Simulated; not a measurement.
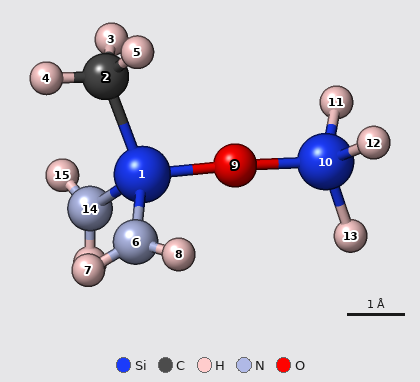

The starting structure (ball-and-stick view, seen at a tilt; atoms are numbered from 1 in the order of the input). Bond lengths as drawn: C–H 1.08 to 1.09 Å, C–Si 1.89 Å, H–N 0.99 Å, H–Si 1.49 Å, N–Si 1.75 Å and O–Si 1.67 Å.

## CH₁₀N₂OSi₂: molecular dynamics (part 1 of 5)

System: CH₁₀N₂OSi₂.
Method: RHF/6-31G.

It belongs to a series of runs on one base structure; here: dynamics from the start. Figures and captions count atoms from 1; the log counts them from 0 in places.

### Input
```yaml
crystal:
  periodic: [false, false, false]
  atoms:
    - { symbol: Si, position_ang: [-0.06756, -0.278739, 0.047098] }
    - { symbol: C, position_ang: [-0.037738, -0.132298, 1.934819] }
    - { symbol: H, position_ang: [-0.986421, -0.444588, 2.359514] }
    - { symbol: H, position_ang: [0.74704, -0.745895, 2.363014] }
    - { symbol: H, position_ang: [0.13588, 0.896872, 2.227798] }
    - { symbol: "N", position_ang: [1.400224, 0.162722, -0.794473] }
    - { symbol: H, position_ang: [2.17605, -0.450352, -0.886468] }
    - { symbol: H, position_ang: [1.531972, 1.057659, -1.203979] }
    - { symbol: O, position_ang: [-1.216299, 0.807729, -0.498346] }
    - { symbol: Si, position_ang: [-2.447237, 1.732703, -1.139113] }
    - { symbol: H, position_ang: [-3.727059, 1.454333, -0.423159] }
    - { symbol: H, position_ang: [-2.117934, 3.180309, -0.989846] }
    - { symbol: H, position_ang: [-2.634989, 1.424754, -2.587707] }
    - { symbol: "N", position_ang: [-0.393267, -1.951096, -0.339243] }
    - { symbol: H, position_ang: [-0.829439, -2.583213, 0.2916] }
    - { symbol: H, position_ang: [-0.248822, -2.327498, -1.248208] }
basis:
  gaussian: { orbitals: "6-31G" }
hamiltonian:
  xc: hf
md:
  timestep: 0.5
  n_steps: 150
  ensemble: nvt_langevin
  temperature: 300.0
  initial_velocities: maxwell_boltzmann
  seed: 80370
  friction: 0.02
```

Launch command:
```bash
dft run input.yaml --threads 1 --pin off --max-ram 2048MiB --backend cpu --events-out ev --progress --plain --runs-dir out
```

### The program's output
```
Engine: dft, aarch64-unknown-linux-gnu
Functional definition: HF
  exchange = exact_x
  correlation = 0
1145 factors; integrals over basis functions are off by at most 1.7e-4 eV
mean field evaluation 1: about -21906.9341 eV, gradient 5.0e1 eV
mean field evaluation 2: about -21907.1333 eV, gradient 5.0e1 eV
mean field evaluation 4: about -21912.3217 eV, gradient 3.8e0 eV
mean field evaluation 8: about -21912.3745 eV, gradient 6.7e-2 eV
mean field -21912.37450520 eV, -805.2649103253 hartree, gradient 4.8e-5 eV, S^2 0.000000; 0 other end points of the search recorded, 0 dependent functions left out
the calculation of the forces begins
reference -21912.37450520 eV, -805.2649103253 hartree; 33, 33 occupied and 49, 49 virtual orbitals, 1145 factors
md step     0: t =     0.00 fs  T =   281.2 K  F+E_penalty+E_count = -21912.37450520 eV  E_kin = 0.581670 eV  (35 SCF iters)
these checks for a lower state are left out or cut short: starts, cluster_reference, orbital_swaps, neighbouring_geometries, increment
1145 factors; integrals over basis functions are off by at most 1.6e-4 eV
mean field evaluation 16: about -21912.3581 eV, gradient 1.9e-3 eV
mean field -21912.35817054 eV, -805.2643100375 hartree, gradient 9.4e-6 eV, S^2 0.000000; 0 other end points of the search recorded, 0 dependent functions left out
the calculation of the forces begins
reference -21912.35817054 eV, -805.2643100375 hartree; 33, 33 occupied and 49, 49 virtual orbitals, 1145 factors
md step     1: t =     0.50 fs  T =   279.7 K  F+E_penalty+E_count = -21912.35817054 eV  E_kin = 0.578422 eV  (36 SCF iters)
[... from here on the SCF iterations and repeated set-up lines of each step are left out, up to the last step ...]
md step     2: t =     1.00 fs  T =   264.9 K  F+E_penalty+E_count = -21912.31696091 eV  E_kin = 0.547839 eV  (36 SCF iters)
md step     3: t =     1.50 fs  T =   257.5 K  F+E_penalty+E_count = -21912.26452146 eV  E_kin = 0.532623 eV  (36 SCF iters)
md step     4: t =     2.00 fs  T =   236.3 K  F+E_penalty+E_count = -21912.22233663 eV  E_kin = 0.488605 eV  (36 SCF iters)
md step     5: t =     2.50 fs  T =   231.6 K  F+E_penalty+E_count = -21912.20026621 eV  E_kin = 0.478908 eV  (37 SCF iters)
md step     6: t =     3.00 fs  T =   237.3 K  F+E_penalty+E_count = -21912.19637312 eV  E_kin = 0.490835 eV  (37 SCF iters)
md step     7: t =     3.50 fs  T =   246.8 K  F+E_penalty+E_count = -21912.20412187 eV  E_kin = 0.510331 eV  (35 SCF iters)
md step     8: t =     4.00 fs  T =   246.4 K  F+E_penalty+E_count = -21912.20652552 eV  E_kin = 0.509558 eV  (36 SCF iters)
md step     9: t =     4.50 fs  T =   243.9 K  F+E_penalty+E_count = -21912.19318958 eV  E_kin = 0.504349 eV  (35 SCF iters)
md step    10: t =     5.00 fs  T =   242.6 K  F+E_penalty+E_count = -21912.16188706 eV  E_kin = 0.501637 eV  (35 SCF iters)
md step    11: t =     5.50 fs  T =   238.3 K  F+E_penalty+E_count = -21912.11657866 eV  E_kin = 0.492892 eV  (36 SCF iters)
md step    12: t =     6.00 fs  T =   231.0 K  F+E_penalty+E_count = -21912.06759395 eV  E_kin = 0.477669 eV  (37 SCF iters)
md step    13: t =     6.50 fs  T =   227.0 K  F+E_penalty+E_count = -21912.03171109 eV  E_kin = 0.469570 eV  (37 SCF iters)
md step    14: t =     7.00 fs  T =   203.4 K  F+E_penalty+E_count = -21912.02074325 eV  E_kin = 0.420565 eV  (37 SCF iters)
md step    15: t =     7.50 fs  T =   206.9 K  F+E_penalty+E_count = -21912.03396291 eV  E_kin = 0.427956 eV  (37 SCF iters)
md step    16: t =     8.00 fs  T =   234.4 K  F+E_penalty+E_count = -21912.05918402 eV  E_kin = 0.484708 eV  (36 SCF iters)
md step    17: t =     8.50 fs  T =   247.3 K  F+E_penalty+E_count = -21912.08146160 eV  E_kin = 0.511433 eV  (35 SCF iters)
md step    18: t =     9.00 fs  T =   269.5 K  F+E_penalty+E_count = -21912.08845370 eV  E_kin = 0.557356 eV  (37 SCF iters)
md step    19: t =     9.50 fs  T =   279.8 K  F+E_penalty+E_count = -21912.07389066 eV  E_kin = 0.578585 eV  (59 SCF iters)
md step    20: t =    10.00 fs  T =   276.6 K  F+E_penalty+E_count = -21912.04447342 eV  E_kin = 0.572003 eV  (36 SCF iters)
md step    21: t =    10.50 fs  T =   251.6 K  F+E_penalty+E_count = -21912.01114109 eV  E_kin = 0.520259 eV  (35 SCF iters)
md step    22: t =    11.00 fs  T =   247.7 K  F+E_penalty+E_count = -21911.99404419 eV  E_kin = 0.512309 eV  (37 SCF iters)
md step    23: t =    11.50 fs  T =   253.4 K  F+E_penalty+E_count = -21911.99625635 eV  E_kin = 0.524135 eV  (37 SCF iters)
md step    24: t =    12.00 fs  T =   275.6 K  F+E_penalty+E_count = -21912.00302950 eV  E_kin = 0.570059 eV  (36 SCF iters)
md step    25: t =    12.50 fs  T =   288.9 K  F+E_penalty+E_count = -21912.01349817 eV  E_kin = 0.597409 eV  (24 SCF iters)
md step    26: t =    13.00 fs  T =   292.4 K  F+E_penalty+E_count = -21912.02189892 eV  E_kin = 0.604653 eV  (22 SCF iters)
md step    27: t =    13.50 fs  T =   305.8 K  F+E_penalty+E_count = -21912.01956436 eV  E_kin = 0.632398 eV  (23 SCF iters)
md step    28: t =    14.00 fs  T =   290.7 K  F+E_penalty+E_count = -21912.00617616 eV  E_kin = 0.601246 eV  (23 SCF iters)
md step    29: t =    14.50 fs  T =   284.9 K  F+E_penalty+E_count = -21911.99057296 eV  E_kin = 0.589262 eV  (23 SCF iters)
md step    30: t =    15.00 fs  T =   264.4 K  F+E_penalty+E_count = -21911.98559941 eV  E_kin = 0.546867 eV  (24 SCF iters)
md step    31: t =    15.50 fs  T =   249.3 K  F+E_penalty+E_count = -21911.99254343 eV  E_kin = 0.515539 eV  (23 SCF iters)
md step    32: t =    16.00 fs  T =   253.2 K  F+E_penalty+E_count = -21912.00739100 eV  E_kin = 0.523645 eV  (23 SCF iters)
md step    33: t =    16.50 fs  T =   265.4 K  F+E_penalty+E_count = -21912.02295269 eV  E_kin = 0.548892 eV  (23 SCF iters)
md step    34: t =    17.00 fs  T =   278.2 K  F+E_penalty+E_count = -21912.03273076 eV  E_kin = 0.575267 eV  (23 SCF iters)
md step    35: t =    17.50 fs  T =   303.4 K  F+E_penalty+E_count = -21912.02832282 eV  E_kin = 0.627495 eV  (24 SCF iters)
md step    36: t =    18.00 fs  T =   284.0 K  F+E_penalty+E_count = -21912.00637995 eV  E_kin = 0.587386 eV  (23 SCF iters)
md step    37: t =    18.50 fs  T =   274.5 K  F+E_penalty+E_count = -21911.97484760 eV  E_kin = 0.567640 eV  (23 SCF iters)
md step    38: t =    19.00 fs  T =   275.8 K  F+E_penalty+E_count = -21911.94760146 eV  E_kin = 0.570457 eV  (24 SCF iters)
md step    39: t =    19.50 fs  T =   279.7 K  F+E_penalty+E_count = -21911.94649158 eV  E_kin = 0.578478 eV  (22 SCF iters)
md step    40: t =    20.00 fs  T =   292.8 K  F+E_penalty+E_count = -21911.97606696 eV  E_kin = 0.605626 eV  (22 SCF iters)
md step    41: t =    20.50 fs  T =   313.2 K  F+E_penalty+E_count = -21912.02052083 eV  E_kin = 0.647834 eV  (22 SCF iters)
md step    42: t =    21.00 fs  T =   298.5 K  F+E_penalty+E_count = -21912.05573888 eV  E_kin = 0.617418 eV  (22 SCF iters)
md step    43: t =    21.50 fs  T =   303.4 K  F+E_penalty+E_count = -21912.06416646 eV  E_kin = 0.627568 eV  (22 SCF iters)
md step    44: t =    22.00 fs  T =   295.5 K  F+E_penalty+E_count = -21912.03881178 eV  E_kin = 0.611059 eV  (22 SCF iters)
md step    45: t =    22.50 fs  T =   266.4 K  F+E_penalty+E_count = -21911.98869991 eV  E_kin = 0.550966 eV  (23 SCF iters)
md step    46: t =    23.00 fs  T =   231.4 K  F+E_penalty+E_count = -21911.93740124 eV  E_kin = 0.478673 eV  (23 SCF iters)
md step    47: t =    23.50 fs  T =   230.5 K  F+E_penalty+E_count = -21911.89936073 eV  E_kin = 0.476676 eV  (24 SCF iters)
md step    48: t =    24.00 fs  T =   209.7 K  F+E_penalty+E_count = -21911.88104056 eV  E_kin = 0.433590 eV  (24 SCF iters)
md step    49: t =    24.50 fs  T =   207.3 K  F+E_penalty+E_count = -21911.88734974 eV  E_kin = 0.428730 eV  (24 SCF iters)
md step    50: t =    25.00 fs  T =   220.4 K  F+E_penalty+E_count = -21911.91146187 eV  E_kin = 0.455871 eV  (24 SCF iters)
md step    51: t =    25.50 fs  T =   231.1 K  F+E_penalty+E_count = -21911.94049222 eV  E_kin = 0.478030 eV  (23 SCF iters)
md step    52: t =    26.00 fs  T =   241.0 K  F+E_penalty+E_count = -21911.96215027 eV  E_kin = 0.498370 eV  (23 SCF iters)
md step    53: t =    26.50 fs  T =   235.0 K  F+E_penalty+E_count = -21911.96525441 eV  E_kin = 0.485992 eV  (23 SCF iters)
md step    54: t =    27.00 fs  T =   239.0 K  F+E_penalty+E_count = -21911.95141486 eV  E_kin = 0.494280 eV  (23 SCF iters)
md step    55: t =    27.50 fs  T =   243.5 K  F+E_penalty+E_count = -21911.93343434 eV  E_kin = 0.503527 eV  (23 SCF iters)
md step    56: t =    28.00 fs  T =   261.1 K  F+E_penalty+E_count = -21911.92831946 eV  E_kin = 0.540026 eV  (23 SCF iters)
md step    57: t =    28.50 fs  T =   267.2 K  F+E_penalty+E_count = -21911.94236251 eV  E_kin = 0.552582 eV  (23 SCF iters)
md step    58: t =    29.00 fs  T =   291.1 K  F+E_penalty+E_count = -21911.97747248 eV  E_kin = 0.602041 eV  (23 SCF iters)
md step    59: t =    29.50 fs  T =   285.6 K  F+E_penalty+E_count = -21912.01324103 eV  E_kin = 0.590763 eV  (22 SCF iters)
md step    60: t =    30.00 fs  T =   306.9 K  F+E_penalty+E_count = -21912.02408980 eV  E_kin = 0.634616 eV  (22 SCF iters)
md step    61: t =    30.50 fs  T =   306.5 K  F+E_penalty+E_count = -21912.00547158 eV  E_kin = 0.633936 eV  (36 SCF iters)
md step    62: t =    31.00 fs  T =   302.7 K  F+E_penalty+E_count = -21911.96622359 eV  E_kin = 0.625967 eV  (36 SCF iters)
md step    63: t =    31.50 fs  T =   291.9 K  F+E_penalty+E_count = -21911.91724026 eV  E_kin = 0.603691 eV  (36 SCF iters)
md step    64: t =    32.00 fs  T =   262.1 K  F+E_penalty+E_count = -21911.87192563 eV  E_kin = 0.542128 eV  (36 SCF iters)
md step    65: t =    32.50 fs  T =   266.1 K  F+E_penalty+E_count = -21911.84792057 eV  E_kin = 0.550391 eV  (59 SCF iters)
md step    66: t =    33.00 fs  T =   257.5 K  F+E_penalty+E_count = -21911.84755389 eV  E_kin = 0.532584 eV  (35 SCF iters)
md step    67: t =    33.50 fs  T =   261.2 K  F+E_penalty+E_count = -21911.86145608 eV  E_kin = 0.540278 eV  (36 SCF iters)
md step    68: t =    34.00 fs  T =   300.0 K  F+E_penalty+E_count = -21911.88299852 eV  E_kin = 0.620518 eV  (36 SCF iters)
md step    69: t =    34.50 fs  T =   318.2 K  F+E_penalty+E_count = -21911.89954108 eV  E_kin = 0.658151 eV  (36 SCF iters)
md step    70: t =    35.00 fs  T =   303.4 K  F+E_penalty+E_count = -21911.89583533 eV  E_kin = 0.627454 eV  (36 SCF iters)
md step    71: t =    35.50 fs  T =   293.8 K  F+E_penalty+E_count = -21911.87244060 eV  E_kin = 0.607585 eV  (36 SCF iters)
md step    72: t =    36.00 fs  T =   269.9 K  F+E_penalty+E_count = -21911.83903918 eV  E_kin = 0.558217 eV  (36 SCF iters)
md step    73: t =    36.50 fs  T =   263.6 K  F+E_penalty+E_count = -21911.81245897 eV  E_kin = 0.545081 eV  (36 SCF iters)
md step    74: t =    37.00 fs  T =   261.8 K  F+E_penalty+E_count = -21911.80930610 eV  E_kin = 0.541405 eV  (35 SCF iters)
md step    75: t =    37.50 fs  T =   279.6 K  F+E_penalty+E_count = -21911.83386778 eV  E_kin = 0.578241 eV  (35 SCF iters)
md step    76: t =    38.00 fs  T =   302.0 K  F+E_penalty+E_count = -21911.87258852 eV  E_kin = 0.624556 eV  (36 SCF iters)
md step    77: t =    38.50 fs  T =   301.7 K  F+E_penalty+E_count = -21911.90213072 eV  E_kin = 0.624041 eV  (36 SCF iters)
md step    78: t =    39.00 fs  T =   308.3 K  F+E_penalty+E_count = -21911.90879769 eV  E_kin = 0.637523 eV  (35 SCF iters)
md step    79: t =    39.50 fs  T =   313.6 K  F+E_penalty+E_count = -21911.89070931 eV  E_kin = 0.648607 eV  (36 SCF iters)
md step    80: t =    40.00 fs  T =   320.6 K  F+E_penalty+E_count = -21911.85818672 eV  E_kin = 0.663027 eV  (36 SCF iters)
md step    81: t =    40.50 fs  T =   298.8 K  F+E_penalty+E_count = -21911.82805253 eV  E_kin = 0.618037 eV  (36 SCF iters)
md step    82: t =    41.00 fs  T =   305.5 K  F+E_penalty+E_count = -21911.81372591 eV  E_kin = 0.631838 eV  (37 SCF iters)
md step    83: t =    41.50 fs  T =   294.5 K  F+E_penalty+E_count = -21911.81873641 eV  E_kin = 0.609158 eV  (36 SCF iters)
md step    84: t =    42.00 fs  T =   305.9 K  F+E_penalty+E_count = -21911.83805503 eV  E_kin = 0.632579 eV  (35 SCF iters)
md step    85: t =    42.50 fs  T =   335.0 K  F+E_penalty+E_count = -21911.85822412 eV  E_kin = 0.692732 eV  (36 SCF iters)
md step    86: t =    43.00 fs  T =   331.3 K  F+E_penalty+E_count = -21911.86132643 eV  E_kin = 0.685084 eV  (36 SCF iters)
md step    87: t =    43.50 fs  T =   335.1 K  F+E_penalty+E_count = -21911.84455351 eV  E_kin = 0.693102 eV  (36 SCF iters)
md step    88: t =    44.00 fs  T =   310.1 K  F+E_penalty+E_count = -21911.81410220 eV  E_kin = 0.641255 eV  (37 SCF iters)
md step    89: t =    44.50 fs  T =   308.5 K  F+E_penalty+E_count = -21911.78489718 eV  E_kin = 0.638128 eV  (37 SCF iters)
md step    90: t =    45.00 fs  T =   310.9 K  F+E_penalty+E_count = -21911.76807308 eV  E_kin = 0.642889 eV  (37 SCF iters)
md step    91: t =    45.50 fs  T =   302.1 K  F+E_penalty+E_count = -21911.76352436 eV  E_kin = 0.624890 eV  (37 SCF iters)
md step    92: t =    46.00 fs  T =   309.3 K  F+E_penalty+E_count = -21911.76782268 eV  E_kin = 0.639763 eV  (37 SCF iters)
md step    93: t =    46.50 fs  T =   320.0 K  F+E_penalty+E_count = -21911.78072232 eV  E_kin = 0.661816 eV  (36 SCF iters)
md step    94: t =    47.00 fs  T =   327.2 K  F+E_penalty+E_count = -21911.79321296 eV  E_kin = 0.676795 eV  (36 SCF iters)
md step    95: t =    47.50 fs  T =   316.1 K  F+E_penalty+E_count = -21911.79327691 eV  E_kin = 0.653708 eV  (36 SCF iters)
md step    96: t =    48.00 fs  T =   327.1 K  F+E_penalty+E_count = -21911.78144103 eV  E_kin = 0.676492 eV  (36 SCF iters)
md step    97: t =    48.50 fs  T =   325.1 K  F+E_penalty+E_count = -21911.76113601 eV  E_kin = 0.672319 eV  (36 SCF iters)
md step    98: t =    49.00 fs  T =   326.4 K  F+E_penalty+E_count = -21911.74176743 eV  E_kin = 0.675083 eV  (59 SCF iters)
md step    99: t =    49.50 fs  T =   333.7 K  F+E_penalty+E_count = -21911.73238556 eV  E_kin = 0.690119 eV  (36 SCF iters)
md step   100: t =    50.00 fs  T =   348.6 K  F+E_penalty+E_count = -21911.72963042 eV  E_kin = 0.720943 eV  (36 SCF iters)
md step   101: t =    50.50 fs  T =   350.5 K  F+E_penalty+E_count = -21911.72781795 eV  E_kin = 0.724853 eV  (36 SCF iters)
md step   102: t =    51.00 fs  T =   367.2 K  F+E_penalty+E_count = -21911.72013687 eV  E_kin = 0.759403 eV  (36 SCF iters)
md step   103: t =    51.50 fs  T =   344.2 K  F+E_penalty+E_count = -21911.70076302 eV  E_kin = 0.711862 eV  (35 SCF iters)
md step   104: t =    52.00 fs  T =   306.4 K  F+E_penalty+E_count = -21911.67269445 eV  E_kin = 0.633695 eV  (36 SCF iters)
md step   105: t =    52.50 fs  T =   298.0 K  F+E_penalty+E_count = -21911.63870811 eV  E_kin = 0.616209 eV  (36 SCF iters)
md step   106: t =    53.00 fs  T =   281.9 K  F+E_penalty+E_count = -21911.60755800 eV  E_kin = 0.582971 eV  (36 SCF iters)
md step   107: t =    53.50 fs  T =   310.7 K  F+E_penalty+E_count = -21911.59469615 eV  E_kin = 0.642486 eV  (37 SCF iters)
md step   108: t =    54.00 fs  T =   315.6 K  F+E_penalty+E_count = -21911.60713364 eV  E_kin = 0.652623 eV  (36 SCF iters)
md step   109: t =    54.50 fs  T =   327.3 K  F+E_penalty+E_count = -21911.63886071 eV  E_kin = 0.676821 eV  (36 SCF iters)
md step   110: t =    55.00 fs  T =   326.0 K  F+E_penalty+E_count = -21911.67646705 eV  E_kin = 0.674168 eV  (36 SCF iters)
md step   111: t =    55.50 fs  T =   357.5 K  F+E_penalty+E_count = -21911.70403601 eV  E_kin = 0.739404 eV  (36 SCF iters)
md step   112: t =    56.00 fs  T =   352.2 K  F+E_penalty+E_count = -21911.71201591 eV  E_kin = 0.728392 eV  (36 SCF iters)
md step   113: t =    56.50 fs  T =   354.8 K  F+E_penalty+E_count = -21911.70599550 eV  E_kin = 0.733764 eV  (36 SCF iters)
md step   114: t =    57.00 fs  T =   355.9 K  F+E_penalty+E_count = -21911.69579787 eV  E_kin = 0.736079 eV  (36 SCF iters)
md step   115: t =    57.50 fs  T =   365.6 K  F+E_penalty+E_count = -21911.68776785 eV  E_kin = 0.756132 eV  (36 SCF iters)
md step   116: t =    58.00 fs  T =   350.6 K  F+E_penalty+E_count = -21911.69150747 eV  E_kin = 0.725134 eV  (37 SCF iters)
md step   117: t =    58.50 fs  T =   368.7 K  F+E_penalty+E_count = -21911.71212764 eV  E_kin = 0.762546 eV  (37 SCF iters)
md step   118: t =    59.00 fs  T =   390.7 K  F+E_penalty+E_count = -21911.74386002 eV  E_kin = 0.808073 eV  (35 SCF iters)
md step   119: t =    59.50 fs  T =   404.8 K  F+E_penalty+E_count = -21911.77427194 eV  E_kin = 0.837097 eV  (36 SCF iters)
md step   120: t =    60.00 fs  T =   451.6 K  F+E_penalty+E_count = -21911.78683643 eV  E_kin = 0.933979 eV  (36 SCF iters)
md step   121: t =    60.50 fs  T =   427.2 K  F+E_penalty+E_count = -21911.77643411 eV  E_kin = 0.883561 eV  (35 SCF iters)
md step   122: t =    61.00 fs  T =   421.1 K  F+E_penalty+E_count = -21911.74989972 eV  E_kin = 0.870840 eV  (36 SCF iters)
md step   123: t =    61.50 fs  T =   437.1 K  F+E_penalty+E_count = -21911.71447377 eV  E_kin = 0.904010 eV  (36 SCF iters)
md step   124: t =    62.00 fs  T =   439.3 K  F+E_penalty+E_count = -21911.68217572 eV  E_kin = 0.908494 eV  (36 SCF iters)
md step   125: t =    62.50 fs  T =   435.1 K  F+E_penalty+E_count = -21911.66919447 eV  E_kin = 0.899915 eV  (36 SCF iters)
md step   126: t =    63.00 fs  T =   439.0 K  F+E_penalty+E_count = -21911.67736954 eV  E_kin = 0.907829 eV  (36 SCF iters)
md step   127: t =    63.50 fs  T =   463.0 K  F+E_penalty+E_count = -21911.69866120 eV  E_kin = 0.957521 eV  (36 SCF iters)
md step   128: t =    64.00 fs  T =   453.8 K  F+E_penalty+E_count = -21911.72290230 eV  E_kin = 0.938568 eV  (36 SCF iters)
md step   129: t =    64.50 fs  T =   455.4 K  F+E_penalty+E_count = -21911.74049307 eV  E_kin = 0.941932 eV  (35 SCF iters)
md step   130: t =    65.00 fs  T =   464.5 K  F+E_penalty+E_count = -21911.74670927 eV  E_kin = 0.960611 eV  (36 SCF iters)
md step   131: t =    65.50 fs  T =   490.9 K  F+E_penalty+E_count = -21911.74672498 eV  E_kin = 1.015274 eV  (58 SCF iters)
md step   132: t =    66.00 fs  T =   481.2 K  F+E_penalty+E_count = -21911.74099913 eV  E_kin = 0.995163 eV  (36 SCF iters)
md step   133: t =    66.50 fs  T =   481.9 K  F+E_penalty+E_count = -21911.72325197 eV  E_kin = 0.996650 eV  (36 SCF iters)
md step   134: t =    67.00 fs  T =   465.1 K  F+E_penalty+E_count = -21911.69732316 eV  E_kin = 0.961811 eV  (37 SCF iters)
md step   135: t =    67.50 fs  T =   429.8 K  F+E_penalty+E_count = -21911.67059401 eV  E_kin = 0.888934 eV  (37 SCF iters)
md step   136: t =    68.00 fs  T =   430.2 K  F+E_penalty+E_count = -21911.65268679 eV  E_kin = 0.889729 eV  (37 SCF iters)
md step   137: t =    68.50 fs  T =   426.1 K  F+E_penalty+E_count = -21911.64918983 eV  E_kin = 0.881198 eV  (37 SCF iters)
md step   138: t =    69.00 fs  T =   407.5 K  F+E_penalty+E_count = -21911.65232242 eV  E_kin = 0.842709 eV  (36 SCF iters)
md step   139: t =    69.50 fs  T =   390.3 K  F+E_penalty+E_count = -21911.65478481 eV  E_kin = 0.807200 eV  (36 SCF iters)
md step   140: t =    70.00 fs  T =   380.0 K  F+E_penalty+E_count = -21911.65199981 eV  E_kin = 0.785962 eV  (36 SCF iters)
md step   141: t =    70.50 fs  T =   383.8 K  F+E_penalty+E_count = -21911.64025424 eV  E_kin = 0.793830 eV  (36 SCF iters)
md step   142: t =    71.00 fs  T =   388.6 K  F+E_penalty+E_count = -21911.62541738 eV  E_kin = 0.803712 eV  (36 SCF iters)
md step   143: t =    71.50 fs  T =   370.6 K  F+E_penalty+E_count = -21911.61523774 eV  E_kin = 0.766501 eV  (37 SCF iters)
md step   144: t =    72.00 fs  T =   370.8 K  F+E_penalty+E_count = -21911.61157356 eV  E_kin = 0.766787 eV  (37 SCF iters)
md step   145: t =    72.50 fs  T =   369.6 K  F+E_penalty+E_count = -21911.61790766 eV  E_kin = 0.764446 eV  (37 SCF iters)
md step   146: t =    73.00 fs  T =   378.4 K  F+E_penalty+E_count = -21911.63480927 eV  E_kin = 0.782563 eV  (36 SCF iters)
md step   147: t =    73.50 fs  T =   362.9 K  F+E_penalty+E_count = -21911.65073802 eV  E_kin = 0.750579 eV  (36 SCF iters)
md step   148: t =    74.00 fs  T =   358.3 K  F+E_penalty+E_count = -21911.66090383 eV  E_kin = 0.740961 eV  (36 SCF iters)
```

Timing: the run behind this (16 atoms in its input) needed 7.8 min of wall time on one thread of Arm Neoverse V1, with a peak memory of 0.19 GiB. The host was shared, and the program was a development build.
